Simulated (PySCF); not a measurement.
```xyz
6
charge 0, multiplicity 1
C    -0.2363   -0.0827   -0.7730
Al    0.2492    0.4307    1.0071
Se    0.4953   -1.6863    0.3116
H    -1.2631   -0.2766   -1.0709
H     0.4010    0.1015   -1.6338
H     0.3922    1.4980    2.1477
```

Work out the structure from the coordinates.

Formula CH3AlSe. As SMILES it reads `[CH2]1[AlH][Se]1`. The point group is Cs.

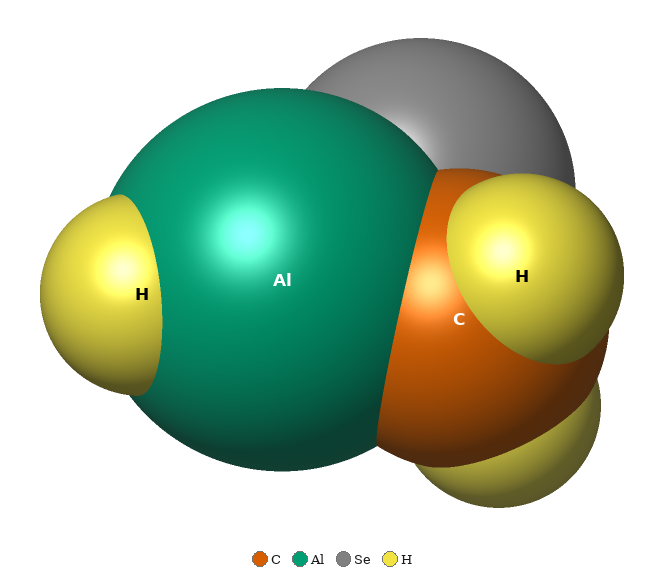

(Drawn from a calculation with PySCF.)

The PBE0-D4/def2-TZVPP run behind this (6 atoms in its input) took 9.9 s (wall time) on 2 threads of Intel Xeon Platinum 8124M. The host was shared, so the time is rough.
